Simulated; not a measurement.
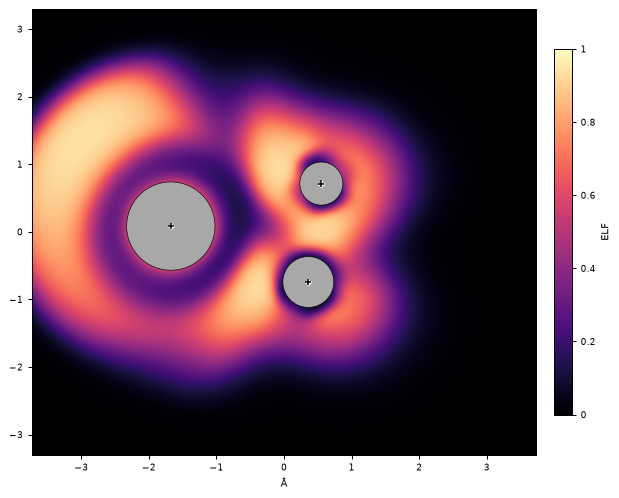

The electron localisation function on a plane through atoms (crosses mark nuclei in the plane; grey discs cover the cores).

These are results of an electronic-structure code, isolated molecule in a Gaussian basis; Kohn-Sham density functional theory, functional PBE0, not measurements.

Candidates:
A. CH$_{2}$OSn$_{2}$
B. ClH$_{2}$NOSi (SMILES N=[Si](O)Cl)
C. CH$_{4}$NSn (SMILES [CH2]1[NH2+][Sn]1) (charge +1)

**Which candidate gave the map?**

Candidate C: CH$_{4}$NSn on the plane of atoms N2, C1 and Sn3, which holds C, N and Sn. C–N (1.47 Å): the ELF peaks at about 0.90 between the atoms (a shared electron pair). C–Sn (2.20 Å): the ELF peaks at about 0.85 in the valence shell of C, 0.7 Å from its nucleus, and drops to about 0.20 between the two atoms.

Timing: 3 timed runs behind this (inputs of 6 to 7 atoms) took 11 to 32 s of wall time each, on one thread of Intel Xeon at 2.5 GHz (Skylake/Cascade Lake). The hosts were shared with other jobs. The program was a development build.
